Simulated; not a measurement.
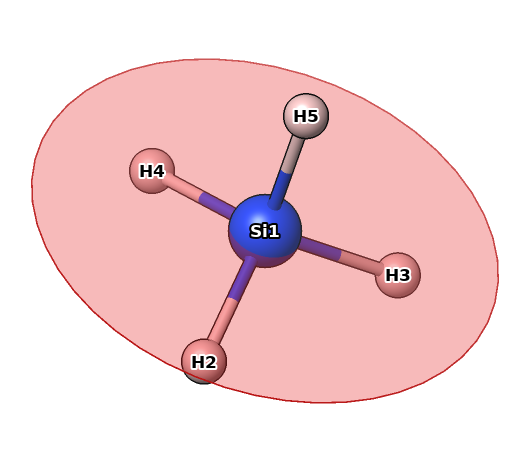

A disc through the centre of mass is drawn in. Distant atoms are faded towards the background colour. Computed geometry: PBE0-D4/def2-TZVP optimisation.

Question: Is the plane of the disc a mirror plane of the structure?

Answer: No. The point group is Td, with 4 C3 axes, 3 C2 axes, 3 S4 axes and 6 mirror planes, and this plane isn't one of its mirror planes.

The PBE0-D4/def2-TZVP relaxation behind this (5 atoms in its input) took 1.1 s of wall time on 5 threads of AMD EPYC 7R13. The host was shared, and the program was a development build.
